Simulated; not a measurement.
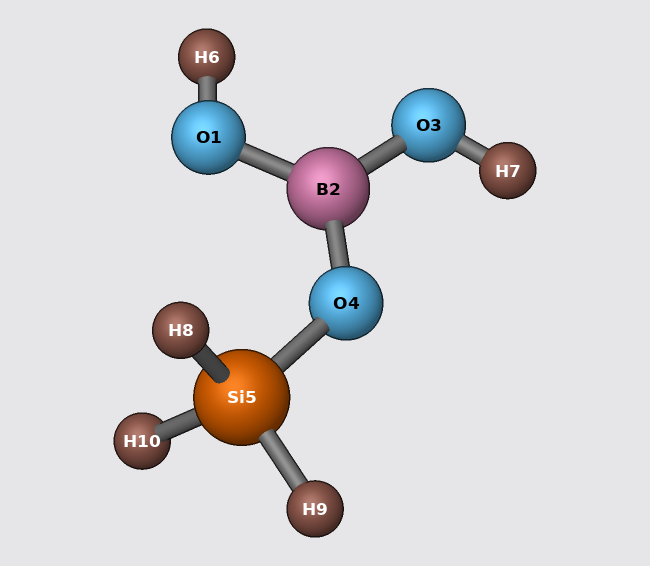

The questions are on Mulliken charges. The geometry was computed by an optimisation with PBE0-D4/def2-TZVP. No frequency run is at hand to confirm it as a minimum. Properties computed with RKS r2SCAN-D4/def2-TZVPP.

### Which atom carries the highest charge (most positive or least negative)?

B2 (0.46 e).

### And the lowest?

O4 (−0.44 e).

List the Mulliken charges.

```
atom  value (e)
  O1      −0.34
  B2       0.46
  O3      −0.34
  O4      −0.44
 Si5       0.45
  H6       0.22
  H7       0.21
  H8      −0.08
  H9      −0.07
 H10      −0.08
```

Mulliken values depend strongly on the basis set and can even reverse the polarity of a bond.

The r2SCAN-D4/def2-TZVPP single point behind this (10 atoms in its input) took 6 s of wall time on 2 threads of AMD EPYC 7R13. The host was shared with other jobs. The program was a development build.
